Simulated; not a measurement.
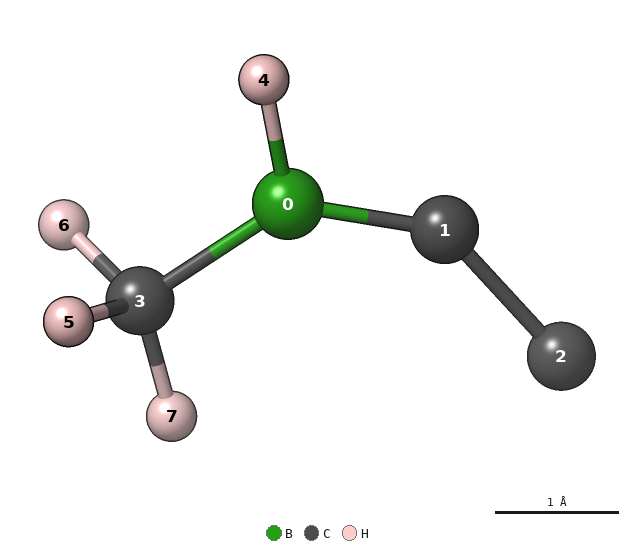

Starting geometry of the run. Atoms are numbered from 0, in the order of the input.

Input file:

```yaml
crystal:
  periodic: [false, false, false]
  atoms:
    - {symbol: B, position_ang: [0.649123, -0.038688, 0.010373]}
    - {symbol: C, position_ang: [0.962767, -0.972542, 0.859862]}
    - {symbol: C, position_ang: [0.308888, -1.954719, 1.791764]}
    - {symbol: C, position_ang: [-0.647559, 0.519969, -0.454504]}
    - {symbol: H, position_ang: [1.593233, 0.425056, -0.454490]}
    - {symbol: H, position_ang: [-0.643231, 1.596306, -0.251497]}
    - {symbol: H, position_ang: [-0.693906, 0.404079, -1.542705]}
    - {symbol: H, position_ang: [-1.495263, 0.037271, 0.024437]}
basis:
  gaussian: {orbitals: def2-SVP}
total_charge: 1
hamiltonian: {xc: pbe, dispersion: d4}
relax: {f_tol: 0.03, max_steps: 250}
```

It was started with:

```sh
dft run in.yaml --threads 2 --pin off --events-out ev --progress --plain --max-ram 4352MiB
```

Result (its end):

```
860 factors; their error is unknown
mean field -3831.60052266 eV, -140.8087220557 hartree, gradient 2.0e-5 eV, S^2 0.000000; 1 other end points of the search recorded, 0 dependent functions left out
the calculation of the forces begins
reference -3831.60055088 eV, -140.8087230927 hartree; 13, 13 occupied and 63, 63 virtual orbitals, 860 factors
Total energy: -3831.70480559 eV, -140.8125543826 hartree
Atom 0 at     0.166495    -0.054702     0.044011 Å, force    -0.005838     0.008324    -0.007930 eV/Å
Atom 1 at     1.197449    -0.838432     0.726932 Å, force     0.005159    -0.005216     0.005112 eV/Å
Atom 2 at     0.948896    -1.798312     1.622130 Å, force     0.001360     0.002342    -0.002300 eV/Å
Atom 3 at    -0.917569     0.704627    -0.614409 Å, force    -0.001475    -0.000001    -0.000463 eV/Å
Atom 4 at     2.293872    -0.683094     0.541251 Å, force    -0.001755    -0.002086     0.001835 eV/Å
Atom 5 at    -0.849901     1.794128    -0.383824 Å, force     0.000036    -0.003642     0.000248 eV/Å
Atom 6 at    -0.903108     0.559217    -1.720479 Å, force     0.000935    -0.000322     0.003283 eV/Å
Atom 7 at    -1.902081     0.333300    -0.232373 Å, force     0.001579     0.000601     0.000215 eV/Å
Dipole moment:    -0.008726     0.414929    -0.382387 e Å
```

Run time: the calculation behind this (8 atoms in its input) took 16 s (wall time) on 2 threads of Arm Neoverse V1. The host was shared with other jobs. The program was a development build.
